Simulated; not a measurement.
# AuBr3 (ReO3 type): one cell, many starting occupations (series 2), part 2 of 2

How far apart do the states of AuBr3 (ReO3 type) lie when only the starting occupations change? Cell and atoms stay fixed. This structure was made by substitution into a known type, so it needn't be the compound's stable form.

DFT r²SCAN without U, plane waves, PAW, no spin–orbit coupling unless a run says so. Earlier steps stand in the parts before.

## 4. Random orbitals: single harmonics, first filling

The input, input.yaml:

```yaml
crystal:
  lattice:
    - [5.65721963, 0.0, 0.0]
    - [0.0, 5.65721963, 0.0]
    - [0.0, 0.0, 5.65721963]
  atoms:
    - { symbol: Au, position: [0.0, 0.0, 0.0], spin: 2.0 }
    - { symbol: Br, position: [0.5, 0.0, 0.0] }
    - { symbol: Br, position: [0.0, 0.0, 0.5] }
    - { symbol: Br, position: [0.0, 0.5, 0.0] }
basis:
  ecutwfc: 500
  ecutrho_ratio: 4
kpoints:
  mp_grid: { grid: [4, 4, 4] }
hamiltonian:
  xc: r2scan
  hubbard:
    sites:
      - { site: 0, l: d, u_eff: 0.0, starting_ns: [{ spin: up, occupation_matrix: s0up }, { spin: down, occupation_matrix: s0down }] }
    occupation_matrices:
      s0up:
        matrix:
          - [0.97, 0.0, 0.0, 0.0, 0.0]
          - [0.0, 0.97, 0.0, 0.0, 0.0]
          - [0.0, 0.0, 0.97, 0.0, 0.0]
          - [0.0, 0.0, 0.0, 0.97, 0.0]
          - [0.0, 0.0, 0.0, 0.0, 0.97]
      s0down:
        matrix:
          - [0.02, 0.0, 0.0, 0.0, 0.0]
          - [0.0, 0.02, 0.0, 0.0, 0.0]
          - [0.0, 0.0, 0.97, 0.0, 0.0]
          - [0.0, 0.0, 0.0, 0.97, 0.0]
          - [0.0, 0.0, 0.0, 0.0, 0.97]
    ns_hold: { iters: 12 }
scf:
  occupations: { method: gaussian, width: 0.05 }
  lower_state_search: "off"
  max_iter: 150
output:
  forces: true
  stress: true
  eigenvalues: true
  populations: true
  hubbard: { sites: [{ site: 0, l: d }] }
magnetization:
  spin_polarized: true
```

The typed matrices put 0.97 on the chosen orbitals and 0.02 on the others, and are held for 12 cycles.

The run is started by

```bash
> dft run input.yaml --threads 4 --pin off --max-ram 6144MiB --backend cpu --events-out ev --progress --plain --runs-dir out
```

Log, cut to the lines that bear on the results:

```text
Warning: crystal.symmetry: narrowed to the stabiliser of the occupation matrices — unitary ops 48 → 8; lowered by the specified shell (site 0, l: d); largest admitted image defect 4.4e-16, smallest excluded 7.1e-1 — at a splitting's scale: the group the occupation matrices' own texture admits
Warning: RAYON_NUM_THREADS=4 ignored (pool sized by the plan → 4); use --threads N
Au: projections on atomic orbitals take those of the free atom [Kr 4d10 4f14] 5s2 5p6 5d10 6s1, of charge +0.00 (hamiltonian.pseudopotentials.projection_atoms); the dataset's partial waves leave at most 9.9e-5 of an orbital's norm unspanned inside its sphere
Br: projections on atomic orbitals take those of the free atom [Ar 3d10] 4s2 4p5, of charge +0.00 (hamiltonian.pseudopotentials.projection_atoms); the dataset's partial waves leave at most 2.8e-6 of an orbital's norm unspanned inside its sphere
[...]
Pseudopotentials: kind: paw
Pseudopotential: Au, paw, valence charge 19, recommended cutoff 500 eV (meta_gga), Au.paw
Pseudopotential: Br, paw, valence charge 7, recommended cutoff 500 eV (meta_gga), Br.paw
Functional definition: r2SCAN
[...]
Crystal: 4 atoms, lattice volume = 181.054 Å³
[...]
WARN: hamiltonian.hubbard: on 1 of 2 specified blocks the occupation matrix of this SCF's result fails the test of the specified filling. At site 0 ↓ (sites count from 0 in the list of atoms of the cell that this SCF solves) the least filled combination of the orbitals specified full has [...]
       -4.734954       0.000000       0.000000
        0.000000      -4.734959       0.000000
        0.000000       0.000000      -4.734936
  P = ⅓ Tr σ = -4.7349 GPa (-47.349 kbar)
--- Band table (eV; the first three rows and the last of 54) ---
[... band rows left out ...]
[...]
Occupation matrices written to <dir>
--- Löwdin populations: 4 sites ---
  site symbol       q [e]    m [muB]
     0     Au     18.2327     0.1184
     1     Br      7.2121     0.2612
     2     Br      7.2121     0.2612
     3     Br      7.2121     0.2612
  spilling = 0.003272 (of n_electrons = 40.000000)
--- Occupation matrices: 1 shell (run DFT+U table (all-electron-ortho-atomic); ε = 2.00e-2, provisional) ---
  Au0 d_5D: site group Oh (m-3m)
  Au0 d_5D up     Tr n = 4.8149  λ = 0.910 0.910 0.998 0.998 0.998  [2× z2 0.50 (Eg 1.00) Eg(1.00) | 3× xz 0.33 (T2g 1.00) T2g(1.00)]
  Au0 d_5D dn     Tr n = 4.6771  λ = 0.841 0.841 0.998 0.998 0.998  [2× z2 0.50 (Eg 1.00) Eg(1.00) | 3× xz 0.33 (T2g 1.00) T2g(1.00)]
  specified occupation → Au0 d_5D up: matrix, ‖Δ‖_F = 0.0975, Tr Δ = +0.0351, displaced = 0.1019, d_λ = 0.0975; orbital distance = 0.0000
  specified occupation → Au0 d_5D dn: matrix, ‖Δ‖_F = 1.2843, Tr Δ = -1.7271, displaced = 0.9922, d_λ = 1.1626; orbital distance = 1.4142
  Tr n, λ and their labels are of the run-group-symmetrised matrices; stabiliser: 48 of 96 elements of G0×{1,Θ} (closed), max defect 1.4e-6 at τ = 4.2e-3
```

Run time: 68 s. Hardware: 4 threads of Arm Neoverse N1, shared host; peak memory 1.1 GiB.

It ends with no gap, pressure -4.7 GPa, moments in spheres Au 0.15; Br 0.21 μB, largest force component 0.00 eV/Å, 8 symmetry operations imposed. The program reports that the typed filling wasn't kept.

The shells' filling, with natural orbitals sorted by occupation:

```csv
shell,channel,electrons,over 0.8,0.2 to 0.8,under 0.2
Au 5d (atom 1),up,4.81,5,0,0
Au 5d (atom 1),down,4.68,5,0,0
```

## 5. Random orbitals: fully mixed, one electron more

input.yaml: that of step 4 with these lines changed.

```diff
@@ -6,3 +6,3 @@
   atoms:
-    - { symbol: Au, position: [0.0, 0.0, 0.0], spin: 2.0 }
+    - { symbol: Au, position: [0.0, 0.0, 0.0], spin: 1.0 }
     - { symbol: Br, position: [0.5, 0.0, 0.0] }
@@ -30,8 +30,8 @@
         matrix:
-          - [0.02, 0.0, 0.0, 0.0, 0.0]
-          - [0.0, 0.02, 0.0, 0.0, 0.0]
-          - [0.0, 0.0, 0.97, 0.0, 0.0]
-          - [0.0, 0.0, 0.0, 0.97, 0.0]
-          - [0.0, 0.0, 0.0, 0.0, 0.97]
-    ns_hold: { iters: 12 }
+          - [0.87973, -0.08444, 0.05241, 0.198, 0.16888]
+          - [-0.08444, 0.89101, 0.04903, 0.18523, 0.15799]
+          - [0.05241, 0.04903, 0.93957, -0.11497, -0.09806]
+          - [0.198, 0.18523, -0.11497, 0.53567, -0.37046]
+          - [0.16888, 0.15799, -0.09806, -0.37046, 0.65402]
+    ns_hold: { iters: 5 }
 scf:
```

The typed matrices put 0.97 on the chosen orbitals and 0.02 on the others, and are held for 5 cycles.

The run is started by

```bash
> dft run input.yaml --threads 4 --pin off --max-ram 6144MiB --backend cpu --events-out ev --progress --plain --runs-dir out
```

Log, cut to the lines that bear on the results:

```text
Warning: crystal.symmetry: narrowed to the stabiliser of the occupation matrices — unitary ops 48 → 2; lowered by the specified shell (site 0, l: d); largest admitted image defect 4.4e-16, smallest excluded 2.4e-1 — at a splitting's scale: the group the occupation matrices' own texture admits
Warning: RAYON_NUM_THREADS=4 ignored (pool sized by the plan → 4); use --threads N
Au: projections on atomic orbitals take those of the free atom [Kr 4d10 4f14] 5s2 5p6 5d10 6s1, of charge +0.00 (hamiltonian.pseudopotentials.projection_atoms); the dataset's partial waves leave at most 9.9e-5 of an orbital's norm unspanned inside its sphere
Br: projections on atomic orbitals take those of the free atom [Ar 3d10] 4s2 4p5, of charge +0.00 (hamiltonian.pseudopotentials.projection_atoms); the dataset's partial waves leave at most 2.8e-6 of an orbital's norm unspanned inside its sphere
[...]
[... 4 set-up lines as earlier in the session ...]
[...]
Crystal: 4 atoms, lattice volume = 181.054 Å³
[...]
WARN: hamiltonian.hubbard: on 1 of 2 specified blocks the occupation matrix of this SCF's result fails the test of the specified filling. At site 0 ↓ (sites count from 0 in the list of atoms of the cell that this SCF solves) the least filled combination of the orbitals specified full has [...]
       -4.734941       0.000001       0.000001
        0.000001      -4.734941       0.000000
        0.000001       0.000000      -4.734942
  P = ⅓ Tr σ = -4.7349 GPa (-47.349 kbar)
--- Band table (eV; the first three rows and the last of 72) ---
[... band rows left out ...]
[...]
Occupation matrices written to <dir>
--- Löwdin populations: 4 sites ---
  site symbol       q [e]    m [muB]
     0     Au     18.2327     0.1184
     1     Br      7.2121     0.2612
     2     Br      7.2121     0.2612
     3     Br      7.2121     0.2612
  spilling = 0.003272 (of n_electrons = 40.000000)
--- Occupation matrices: 1 shell (run DFT+U table (all-electron-ortho-atomic); ε = 2.00e-2, provisional) ---
  Au0 d_5D: site group Oh (m-3m)
  Au0 d_5D up     Tr n = 4.8149  λ = 0.910 0.910 0.998 0.998 0.998  [2× z2 0.50 (Eg 1.00) Eg(1.00) | 3× xz 0.33 (T2g 1.00) T2g(1.00)]
  Au0 d_5D dn     Tr n = 4.6771  λ = 0.841 0.841 0.998 0.998 0.998  [2× z2 0.50 (Eg 1.00) Eg(1.00) | 3× xz 0.33 (T2g 1.00) T2g(1.00)]
  specified occupation → Au0 d_5D up: matrix, ‖Δ‖_F = 0.0975, Tr Δ = +0.0351, displaced = 0.1019, d_λ = 0.0975; orbital distance = 0.0000
  specified occupation → Au0 d_5D dn: matrix, ‖Δ‖_F = 0.9094, Tr Δ = -0.7771, displaced = 0.5657, d_λ = 0.8328; orbital distance = 0.9735
  Tr n, λ and their labels are of the run-group-symmetrised matrices; stabiliser: 48 of 96 elements of G0×{1,Θ} (closed), max defect 2.7e-7 at τ = 4.2e-3
```

Wall time 5.8 min (4 threads of Arm Neoverse N1, shared host); peak memory 1.5 GiB.

Result: no gap, pressure -4.7 GPa, moments in spheres Au 0.15; Br 0.21 μB, largest force component 0.00 eV/Å, 2 symmetry operations imposed. The program reports that the typed filling wasn't kept.

How the shells are filled (orbitals counted by the eigenvalues of the occupation matrices):

```
         shell  channel  electrons  over 0.8  0.2 to 0.8  under 0.2
Au 5d (atom 1)       up       4.81         5           0          0
Au 5d (atom 1)     down       4.68         5           0          0
```

## 6. Random orbitals: drawn by pairs, second filling

The input, input.yaml:

```yaml
crystal:
  lattice:
    - [5.65721963, 0.0, 0.0]
    - [0.0, 5.65721963, 0.0]
    - [0.0, 0.0, 5.65721963]
  atoms:
    - { symbol: Au, position: [0.0, 0.0, 0.0], spin: 0.3 }
    - { symbol: Br, position: [0.5, 0.0, 0.0] }
    - { symbol: Br, position: [0.0, 0.0, 0.5] }
    - { symbol: Br, position: [0.0, 0.5, 0.0] }
basis:
  ecutwfc: 500
  ecutrho_ratio: 4
kpoints:
  mp_grid: { grid: [4, 4, 4] }
hamiltonian:
  xc: r2scan
  hubbard:
    sites:
      - { site: 0, l: d, u_eff: 0.0, starting_ns: [{ spin: up, occupation_matrix: s0up }, { spin: down, occupation_matrix: s0down }] }
    occupation_matrices:
      s0up:
        matrix:
          - [0.97, 0.0, 0.0, 0.0, 0.0]
          - [0.0, 0.73413, 0.0, 0.41042, 0.0]
          - [0.0, 0.0, 0.97, 0.0, 0.0]
          - [0.0, 0.41042, 0.0, 0.25587, 0.0]
          - [0.0, 0.0, 0.0, 0.0, 0.97]
      s0down:
        matrix:
          - [0.97, 0.0, 0.0, 0.0, 0.0]
          - [0.0, 0.25587, -0.41042, 0.0, 0.0]
          - [0.0, -0.41042, 0.73413, 0.0, 0.0]
          - [0.0, 0.0, 0.0, 0.97, 0.0]
          - [0.0, 0.0, 0.0, 0.0, 0.97]
    ns_hold: { iters: 12 }
scf:
  occupations: { method: gaussian, width: 0.05 }
  lower_state_search: "off"
  max_iter: 150
output:
  forces: true
  stress: true
  eigenvalues: true
  populations: true
  hubbard: { sites: [{ site: 0, l: d }] }
magnetization:
  spin_polarized: true
```

The typed matrices put 0.97 on the chosen orbitals and 0.02 on the others, and are held for 12 cycles.

The run is started by

```bash
> dft run input.yaml --threads 4 --pin off --max-ram 6144MiB --backend cpu --events-out ev --progress --plain --runs-dir out
```

Log, cut to the lines that bear on the results:

```text
Warning: crystal.symmetry: narrowed to the stabiliser of the occupation matrices — unitary ops 48 → 2; lowered by the specified shell (site 0, l: d); largest admitted image defect 4.4e-16, smallest excluded 4.8e-1 — at a splitting's scale: the group the occupation matrices' own texture admits
Warning: RAYON_NUM_THREADS=4 ignored (pool sized by the plan → 4); use --threads N
Au: projections on atomic orbitals take those of the free atom [Kr 4d10 4f14] 5s2 5p6 5d10 6s1, of charge +0.00 (hamiltonian.pseudopotentials.projection_atoms); the dataset's partial waves leave at most 9.9e-5 of an orbital's norm unspanned inside its sphere
Br: projections on atomic orbitals take those of the free atom [Ar 3d10] 4s2 4p5, of charge +0.00 (hamiltonian.pseudopotentials.projection_atoms); the dataset's partial waves leave at most 2.8e-6 of an orbital's norm unspanned inside its sphere
[...]
[... 4 set-up lines as earlier in the session ...]
[...]
Crystal: 4 atoms, lattice volume = 181.054 Å³
[...]
WARN: hamiltonian.hubbard: on 2 of 2 specified blocks the occupation matrix of this SCF's result fails the test of the specified filling. At site 0 ↑ (sites count from 0 in the list of atoms of the cell that this SCF solves) the least filled combination of the orbitals specified full has [...]
       -4.734941       0.000003      -0.000007
        0.000003      -4.734956       0.000001
       -0.000007       0.000001      -4.734947
  P = ⅓ Tr σ = -4.7349 GPa (-47.349 kbar)
--- Band table (eV; the first three rows and the last of 72) ---
[... band rows left out ...]
[...]
Occupation matrices written to <dir>
--- Löwdin populations: 4 sites ---
  site symbol       q [e]    m [muB]
     0     Au     18.2327    -0.1184
     1     Br      7.2121    -0.2612
     2     Br      7.2121    -0.2612
     3     Br      7.2121    -0.2612
  spilling = 0.003272 (of n_electrons = 40.000000)
--- Occupation matrices: 1 shell (run DFT+U table (all-electron-ortho-atomic); ε = 2.00e-2, provisional) ---
  Au0 d_5D: site group Oh (m-3m)
  Au0 d_5D up     Tr n = 4.6771  λ = 0.841 0.841 0.998 0.998 0.998  [2× z2 0.50 (Eg 1.00) Eg(1.00) | 3× xz 0.33 (T2g 1.00) T2g(1.00)]
  Au0 d_5D dn     Tr n = 4.8149  λ = 0.910 0.910 0.998 0.998 0.998  [2× z2 0.50 (Eg 1.00) Eg(1.00) | 3× xz 0.33 (T2g 1.00) T2g(1.00)]
  specified occupation → Au0 d_5D up: matrix, ‖Δ‖_F = 0.8761, Tr Δ = -0.7771, displaced = 0.5332, d_λ = 0.8328; orbital distance = 0.8650
  specified occupation → Au0 d_5D dn: matrix, ‖Δ‖_F = 0.9826, Tr Δ = -0.9149, displaced = 0.5769, d_λ = 0.8936; orbital distance = 1.2247
  Tr n, λ and their labels are of the run-group-symmetrised matrices; stabiliser: 48 of 96 elements of G0×{1,Θ} (closed), max defect 3.0e-6 at τ = 4.2e-3
```

Run time: 88 s. Hardware: 4 threads of Arm Neoverse N1, shared host; peak memory 1.1 GiB.

Result: no gap, pressure -4.7 GPa, moments in spheres Au -0.15; Br -0.21 μB, largest force component 0.00 eV/Å, 2 symmetry operations imposed. The program reports that the typed filling wasn't kept.

The shells' filling, with natural orbitals sorted by occupation:

| shell | channel | electrons | over 0.8 | 0.2 to 0.8 | under 0.2 |
| --- | --- | --- | --- | --- | --- |
| Au 5d (atom 1) | up | 4.68 | 5 | 0 | 0 |
| Au 5d (atom 1) | down | 4.81 | 5 | 0 | 0 |

## 7. All runs side by side

This closing draws on all 2 parts.

Energies count from the lowest free state and have the smearing extrapolated to zero.

| start | energy (meV/atom) | gap (eV) | pressure (GPa) | largest moment (μB) | SCF cycles | time |
| --- | --- | --- | --- | --- | --- | --- |
| random orbitals: single harmonics, first filling (earlier series) | 0.0 | metal | -4.7 | 0.21 | 33 | 60 s |
| random orbitals: single harmonics, first filling | 0.0 | metal | -4.7 | 0.21 | 29 | 68 s |
| random orbitals: fully mixed, first filling | 0.0 | metal | -4.7 | 0.21 | 33 | 1.9 min |
| random orbitals: fully mixed, one electron more | 0.0 | metal | -4.7 | 0.21 | 53 | 5.8 min |
| random orbitals: drawn by pairs, second filling | 0.0 | metal | -4.7 | 0.21 | 30 | 88 s |
| random orbitals: single harmonics, second filling | 9.0 | metal | -4.8 | 0.00 | 43 | 100 s |

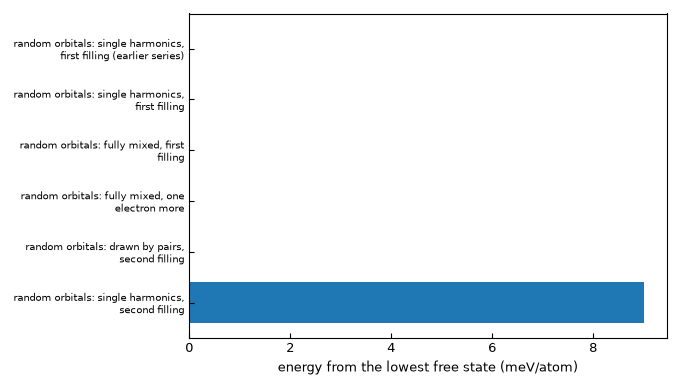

Energy of each end state.

The 6 free runs end at 2 energies more than 1 meV/atom apart (states closer than that can still differ), spread over 9 meV/atom; the lowest came from «random orbitals: single harmonics, first filling (earlier series)» and 4 more starts. The lowest state found need not be the ground state, and the geometry wasn't relaxed for any of them. Spin–orbit coupling is left out.
